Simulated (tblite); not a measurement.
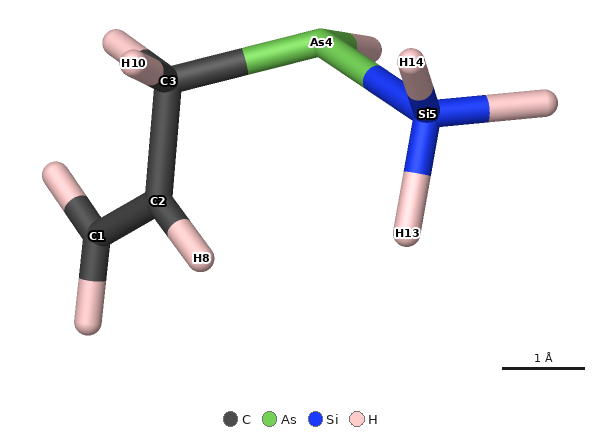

Figure 1. The input geometry (stick view, seen at a tilt; atoms are numbered from 1 in the order of the input). Bond lengths as drawn: As–C 1.94 Å, As–H 1.54 Å, As–Si 2.31 Å, C–C 1.33 to 1.50 Å, C–H 1.08 to 1.12 Å and H–Si 1.48 to 1.49 Å.

# Run report: C3H9AsSi, geometry relaxation

C3H9AsSi, computed with GFN2-xTB geometry optimisation, gas phase (tblite 0.8.0).

It belongs to a series of runs on one base structure; here: H on As replaced by allyl.

Output:
```
step      E/eV     max force
  0    -408.83725    3.451
  1    -409.11226    2.850
  2    -409.52822    2.085
  3    -409.62711    1.506
  4    -409.74900    1.118
  5    -409.82588    0.737
  6    -409.85447    0.573
  7    -409.89486    0.455
  8    -409.91112    0.330
  9    -409.92245    0.273
 10    -409.93016    0.234
 11    -409.93945    0.284
 12    -409.94767    0.317
 13    -409.95591    0.380
 14    -409.96364    0.324
 15    -409.97077    0.247
 16    -409.97598    0.156
 17    -409.97944    0.169
 18    -409.98280    0.167
 19    -409.98683    0.208
 20    -409.99103    0.202
 21    -409.99496    0.163
 22    -409.99863    0.166
 23    -410.00238    0.166
 24    -410.00628    0.155
 25    -410.00944    0.108
 26    -410.01123    0.093
 27    -410.01233    0.087
 28    -410.01353    0.094
 29    -410.01486    0.098
 30    -410.01600    0.073
 31    -410.01692    0.076
 32    -410.01789    0.091
 33    -410.01909    0.092
 34    -410.02037    0.090
 35    -410.02150    0.094
 36    -410.02248    0.090
 37    -410.02350    0.085
 38    -410.02454    0.098
 39    -410.02532    0.063
 40    -410.02581    0.060
 41    -410.02620    0.048
 42    -410.02661    0.054
 43    -410.02701    0.053
 44    -410.02732    0.049
 45    -410.02759    0.038
 46    -410.02785    0.042
 47    -410.02810    0.039
 48    -410.02830    0.042
 49    -410.02847    0.035
 50    -410.02865    0.046
 51    -410.02886    0.050
 52    -410.02907    0.047
 53    -410.02930    0.058
 54    -410.02957    0.054
 55    -410.02989    0.055
 56    -410.03015    0.044
 57    -410.03029    0.034
 58    -410.03037    0.032
 59    -410.03046    0.028
 60    -410.03059    0.038
 61    -410.03074    0.034
 62    -410.03088    0.031
 63    -410.03102    0.035
 64    -410.03116    0.041
 65    -410.03131    0.040
 66    -410.03143    0.031
 67    -410.03155    0.035
 68    -410.03171    0.036
 69    -410.03195    0.060
 70    -410.03224    0.063
 71    -410.03247    0.040
 72    -410.03260    0.024
 73    -410.03269    0.025
 74    -410.03280    0.039
 75    -410.03299    0.052
 76    -410.03322    0.048
 77    -410.03342    0.035
 78    -410.03357    0.039
 79    -410.03371    0.037
 80    -410.03390    0.053
 81    -410.03411    0.056
 82    -410.03431    0.040
 83    -410.03446    0.025
 84    -410.03457    0.031
 85    -410.03468    0.035
 86    -410.03480    0.033
 87    -410.03493    0.025
 88    -410.03501    0.024
 89    -410.03512    0.034
 90    -410.03524    0.036
 91    -410.03538    0.033
 92    -410.03551    0.031
 93    -410.03563    0.029
 94    -410.03578    0.041
 95    -410.03603    0.057
 96    -410.03645    0.063
 97    -410.03705    0.055
 98    -410.03768    0.064
 99    -410.03749    0.120
100    -410.03873    0.060
101    -410.03932    0.061
102    -410.04161    0.092
103    -410.04276    0.104
104    -410.04432    0.190
105    -410.04550    0.130
106    -410.04652    0.066
107    -410.04757    0.098
108    -410.04844    0.089
109    -410.04940    0.062
110    -410.04998    0.056
111    -410.05052    0.049
112    -410.05075    0.046
113    -410.05102    0.025
114    -410.05108    0.017
115    -410.05111    0.016
116    -410.05112    0.012
117    -410.05115    0.010
118    -410.05117    0.007
```

Trajectory as extended XYZ (Å, eV, eV/Å), 8 of the 119 frames kept, from step=0 to step=118:
```
14
Properties=species:S:1:pos:R:3:forces:R:3 step=0 energy=-408.83725
C    -2.4612   -0.3541    0.3320    0.3450   0.1820  -0.0290
C    -1.2038    0.0009    0.5864   -0.6210  -0.0490   0.1950
C    -0.7126    1.3317    0.0986   -1.2360  -1.2240   0.7980
As    0.7690    1.0099   -1.1143    1.5910   2.7970  -1.2470
Si    2.6268    0.1399   -0.0608   -0.4030  -1.1700  -0.2420
H    -2.8449   -1.3020    0.6749   -0.2200   0.1070  -0.2110
H    -3.1008    0.3455   -0.2317    0.1890  -0.7520   0.4570
H    -0.5284   -0.6619    1.1573   -0.3390   0.5060  -0.3830
H    -1.5957    1.7942   -0.4026    0.8430   0.0880   0.1340
H    -0.4457    1.9322    0.9945    0.3470  -0.0510  -0.7320
H     0.4027    0.3556   -2.4574   -0.3460  -0.7340   0.9390
H     3.5757   -0.3696   -1.0914   -0.2440   0.2420   0.2560
H     2.1882   -1.0598    0.6984    0.3670   0.1390   0.1920
H     3.3301    1.1170    0.7939   -0.2750  -0.0790  -0.1290
14
Properties=species:S:1:pos:R:3:forces:R:3 step=17 energy=-409.97944
C    -2.4396   -0.3925    0.3070    0.0340   0.0000   0.0080
C    -1.1970    0.0115    0.5109    0.0580  -0.0180  -0.0200
C    -0.6648    1.3249    0.0735   -0.0140   0.0360  -0.0070
As    0.8669    1.3497   -1.2212    0.0260  -0.0220   0.0740
Si    2.5125    0.1226   -0.1145   -0.0550   0.0910  -0.0030
H    -2.7982   -1.3287    0.7023   -0.0090  -0.0130  -0.1160
H    -3.1482    0.2088   -0.2420    0.0030  -0.0280   0.0490
H    -0.5154   -0.6226    1.0636    0.0690   0.0010   0.0360
H    -1.4661    1.8937   -0.4076   -0.0420   0.0780   0.0670
H    -0.3340    1.8842    0.9568    0.0380   0.0570  -0.0470
H     0.3929    0.1707   -2.0081   -0.0590  -0.1370  -0.0790
H     3.4729   -0.3637   -1.1199   -0.0290   0.0410   0.0940
H     2.1132   -1.0437    0.6872   -0.0140   0.0380  -0.0120
H     3.2041    1.0647    0.7898   -0.0070  -0.1260  -0.0430
14
Properties=species:S:1:pos:R:3:forces:R:3 step=34 energy=-410.02037
C    -2.3690   -0.4010    0.2735    0.0310  -0.0230   0.0000
C    -1.1473    0.0494    0.5106   -0.0180  -0.0050  -0.0350
C    -0.6545    1.3828    0.0890   -0.0040  -0.0030   0.0540
As    0.8036    1.2943   -1.2917   -0.0570   0.0060   0.0370
Si    2.4431    0.1340   -0.1098   -0.0090   0.0870   0.0000
H    -2.6723   -1.3919    0.5693   -0.0240   0.0320   0.0150
H    -3.1182    0.2015   -0.2195    0.0830  -0.0340   0.0010
H    -0.4325   -0.5834    1.0268   -0.0200   0.0350  -0.0290
H    -1.4845    1.9741   -0.3129    0.0740   0.0020  -0.0130
H    -0.2340    1.9297    0.9400    0.0060   0.0030   0.0110
H     0.2939    0.0323   -1.9314   -0.0190  -0.0160  -0.0350
H     3.4350   -0.3515   -1.0775    0.0100  -0.0130   0.0310
H     1.9987   -1.0203    0.6779   -0.0010  -0.0570   0.0150
H     3.1373    1.0294    0.8335   -0.0510  -0.0140  -0.0510
14
Properties=species:S:1:pos:R:3:forces:R:3 step=51 energy=-410.02886
C    -2.3331   -0.4084    0.2534   -0.0040   0.0060   0.0230
C    -1.1236    0.0560    0.5193   -0.0110   0.0100   0.0240
C    -0.6330    1.3914    0.1061   -0.0030  -0.0040   0.0110
As    0.7730    1.2753   -1.3195    0.0070  -0.0100  -0.0030
Si    2.4021    0.1204   -0.1205    0.0160   0.0470  -0.0020
H    -2.6466   -1.3929    0.5584    0.0050   0.0100  -0.0180
H    -3.0655    0.1896   -0.2669    0.0170  -0.0240  -0.0040
H    -0.4110   -0.5621    1.0532   -0.0240  -0.0060   0.0080
H    -1.4614    2.0004   -0.2680    0.0190   0.0040  -0.0140
H    -0.1784    1.9214    0.9501    0.0040  -0.0060  -0.0060
H     0.2167    0.0246   -1.9477    0.0040  -0.0020  -0.0020
H     3.4478   -0.3571   -1.0326   -0.0030   0.0060  -0.0070
H     1.9803   -1.0425    0.6720   -0.0080  -0.0040  -0.0050
H     3.0320    1.0634    0.8206   -0.0190  -0.0290  -0.0070
14
Properties=species:S:1:pos:R:3:forces:R:3 step=67 energy=-410.03155
C    -2.3187   -0.4118    0.2444   -0.0170   0.0120   0.0120
C    -1.1245    0.0672    0.5501    0.0050  -0.0140  -0.0040
C    -0.6181    1.3901    0.1160   -0.0130  -0.0060   0.0110
As    0.7589    1.2606   -1.3401   -0.0110   0.0040   0.0110
Si    2.3913    0.1233   -0.1375    0.0010   0.0100  -0.0050
H    -2.6432   -1.3889    0.5607    0.0120   0.0090   0.0040
H    -3.0285    0.1666   -0.3254   -0.0010  -0.0050  -0.0260
H    -0.4394   -0.5320    1.1375    0.0150  -0.0080  -0.0030
H    -1.4405    2.0117   -0.2497   -0.0010   0.0030   0.0050
H    -0.1375    1.9124    0.9497   -0.0050   0.0300  -0.0170
H     0.2007    0.0016   -1.9486   -0.0080  -0.0020   0.0070
H     3.4639   -0.3193   -1.0342    0.0140  -0.0030  -0.0090
H     1.9559   -1.0581    0.6177    0.0100  -0.0200   0.0050
H     2.9791    1.0561    0.8373    0.0000  -0.0100   0.0100
14
Properties=species:S:1:pos:R:3:forces:R:3 step=84 energy=-410.03457
C    -2.2949   -0.4116    0.2350   -0.0040  -0.0140   0.0110
C    -1.1243    0.0955    0.5845   -0.0120   0.0050  -0.0050
C    -0.6229    1.4107    0.1226   -0.0010  -0.0020  -0.0030
As    0.7403    1.2397   -1.3400    0.0280  -0.0090   0.0080
Si    2.3877    0.1021   -0.1504   -0.0280  -0.0070  -0.0120
H    -2.6240   -1.3805    0.5692    0.0110  -0.0150   0.0110
H    -2.9787    0.1316   -0.3986    0.0060   0.0080   0.0030
H    -0.4563   -0.4696    1.2239   -0.0040  -0.0010  -0.0040
H    -1.4476    2.0187   -0.2605    0.0030   0.0070   0.0120
H    -0.1425    1.9577    0.9398   -0.0050   0.0190  -0.0110
H     0.1522   -0.0228   -1.9134    0.0160   0.0080  -0.0050
H     3.4897   -0.2494   -1.0535    0.0070   0.0030   0.0000
H     1.9925   -1.1369    0.5320   -0.0130  -0.0100  -0.0070
H     2.9280    0.9943    0.8874   -0.0040   0.0080   0.0020
14
Properties=species:S:1:pos:R:3:forces:R:3 step=101 energy=-410.03932
C    -2.2330   -0.4278    0.2639    0.0370  -0.0300   0.0120
C    -1.1009    0.1566    0.6198   -0.0040  -0.0100  -0.0030
C    -0.6313    1.4603    0.0999   -0.0150   0.0030  -0.0210
As    0.7488    1.2586   -1.3467   -0.0080   0.0010   0.0030
Si    2.3352    0.0433   -0.1594    0.0180  -0.0320   0.0000
H    -2.5099   -1.3956    0.6442   -0.0450  -0.0150   0.0200
H    -2.9261    0.0349   -0.4205    0.0190   0.0240  -0.0080
H    -0.4366   -0.3399    1.3158    0.0470  -0.0310   0.0120
H    -1.4700    2.0293   -0.3103    0.0060   0.0220  -0.0330
H    -0.1677    2.0586    0.8918    0.0000  -0.0100  -0.0310
H     0.1492    0.0186   -1.9581   -0.0400   0.0330   0.0160
H     3.5139   -0.1700   -1.0065    0.0280   0.0220  -0.0210
H     1.9671   -1.2864    0.3439   -0.0590   0.0140   0.0040
H     2.7605    0.8390    1.0001    0.0170   0.0110   0.0480
14
Properties=species:S:1:pos:R:3:forces:R:3 step=118 energy=-410.05117
C    -2.1208   -0.4589    0.3389    0.0050  -0.0020   0.0020
C    -1.0252    0.2159    0.6445   -0.0030   0.0040   0.0000
C    -0.6440    1.5121    0.0379    0.0040   0.0040  -0.0040
As    0.7861    1.3242   -1.3543   -0.0030   0.0020  -0.0020
Si    2.2562   -0.0289   -0.1574   -0.0010   0.0010  -0.0010
H    -2.3493   -1.4102    0.7881   -0.0020  -0.0050   0.0010
H    -2.8391   -0.0781   -0.3700   -0.0010   0.0030  -0.0030
H    -0.3231   -0.1900    1.3639    0.0010  -0.0030   0.0020
H    -1.5085    1.9892   -0.4328    0.0010  -0.0020   0.0010
H    -0.2477    2.1964    0.7955    0.0000   0.0010   0.0000
H     0.1375    0.1514   -2.0428    0.0000   0.0010   0.0010
H     3.5418   -0.0978   -0.8637   -0.0010  -0.0010  -0.0010
H     1.8169   -1.4115    0.0674    0.0000  -0.0020   0.0030
H     2.5183    0.5657    1.1628    0.0000  -0.0010   0.0010
```

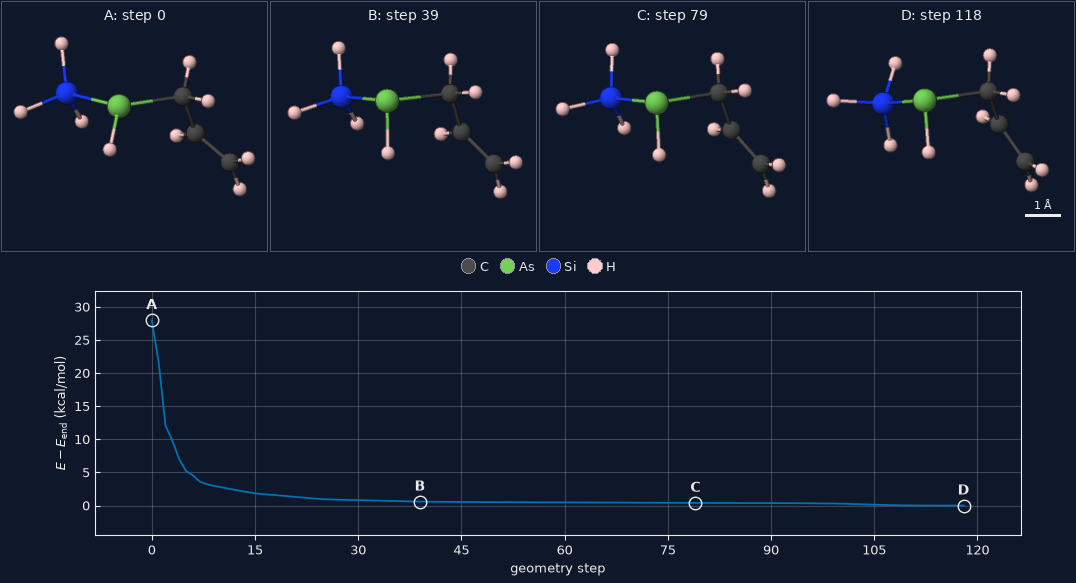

Figure 2. Frames of the relaxation (ball-and-stick view, seen at an oblique angle) above the curves, on which the letters mark them (steps are counted from 0).

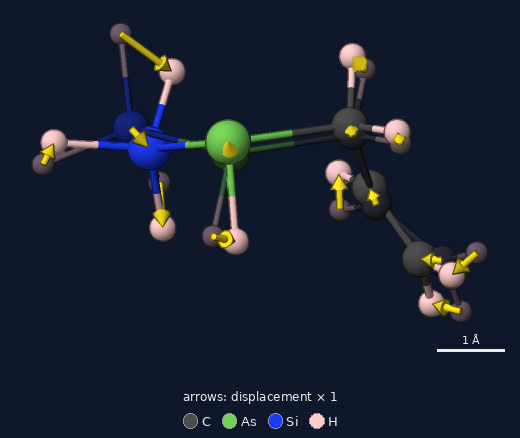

Figure 3. Start (faint) and end (solid) with the displacements as yellow arrows, at true length (ball-and-stick view, seen at an oblique angle). The two geometries are laid on each other by the best rigid fit. After 118 geometry steps the energy has fallen by 28.0 kcal/mol. Largest force component: 2.8 eV/Å at the start, 0.005 eV/Å at the end. H14 moves most after the best rigid fit: 1.05 Å. By element the largest moves are H 1.05 Å, Si 0.41 Å, As 0.40 Å, C 0.36 Å. Distances before and after: C3–As4 1.942 → 2.005 Å, As4–H11 1.538 → 1.507 Å, C1–H7 1.103 → 1.079 Å, As4–Si5 2.306 → 2.329 Å. Among the angles that change: Si5–As4–H11 115.5° → 93.1°, C3–As4–H11 115.7° → 94.8°, C3–As4–Si5 113.1° → 98.5°. (Atoms are counted from 1 in the order of the input.)

This output came from the following input.

Input:
```
{"job": {"kind": "relax", "xc": "GFN2-xTB", "basis": "xTB"}, "charge": 0, "multiplicity": 1}
C     -2.461200    -0.354100     0.332000
C     -1.203800     0.000900     0.586400
C     -0.712600     1.331700     0.098600
As     0.769000     1.009900    -1.114300
Si     2.626800     0.139900    -0.060800
H     -2.844900    -1.302000     0.674900
H     -3.100800     0.345500    -0.231700
H     -0.528400    -0.661900     1.157300
H     -1.595700     1.794200    -0.402600
H     -0.445700     1.932200     0.994500
H      0.402700     0.355600    -2.457400
H      3.575700    -0.369600    -1.091400
H      2.188200    -1.059800     0.698400
H      3.330100     1.117000     0.793900
```

The first line tells a small driver script what to run in tblite; the rest is the geometry in Å.

Launched with:
```bash
OMP_NUM_THREADS=1 python <driver script> task.json out
```

Summary:

- outcome: converged
- total energy: −410.0512 eV
- hardware: 1 CPU thread, shared host
- wall time: 1.1 s
- peak memory: 0.18 GiB

Hardware: one thread of Arm Neoverse N1. The machine was shared with other jobs.
